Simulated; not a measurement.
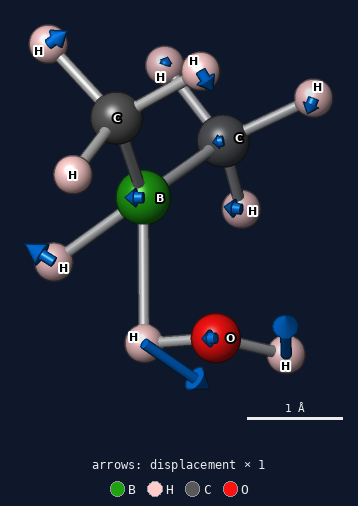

A relaxation of C2H9BO (started from a transition state, displaced along its imaginary mode). The starting structure is drawn; blue arrows show the displacements, at their true length. The two geometries are superimposed by the best rigid fit.

A ball-and-stick model, seen from a free direction.

The calculation used RKS PBE0-D4/def2-TZVP. (force threshold 0.005 eV/Å; at most 200 steps)

> Atoms of which element are displaced furthest, and by how much?

Hydrogen: up to 0.99 Å, against 0.21 Å for boron.

> What did the optimiser do to the structure, and how much energy did it gain?

Over 23 accepted moves (27 points after the start) the energy falls by 26.9 kcal/mol. The largest force component goes from 7.6 to 0.00064 eV/Å. The line search rejected the trial steps at points 4, 8, 14, 16 of the run, counted from 0. The atom that moves furthest after the best rigid fit is an H atom (0.99 Å). Largest moves by element: H 0.99 Å, B 0.21 Å, O 0.18 Å, C 0.12 Å. Among the contacts that change: B–H 1.541 → 2.241 Å, H–O 0.848 → 0.964 Å, H–O 0.981 → 0.965 Å, B–C 1.581 → 1.591 Å. Bond angles that change, for instance: H–O–H 111.8° → 106.7°, C–B–C 121.8° → 117.3°, B–C–H 106.0° → 108.8°.

The PBE0-D4/def2-TZVP run behind this (13 atoms in its input) took 59 s (wall time) on 4 threads of Arm Neoverse V1. The command was `dft run in.yaml --threads 4 --pin off --events-out ev --progress --plain --max-ram 9574MiB`. The host was shared, and the program was a development build.
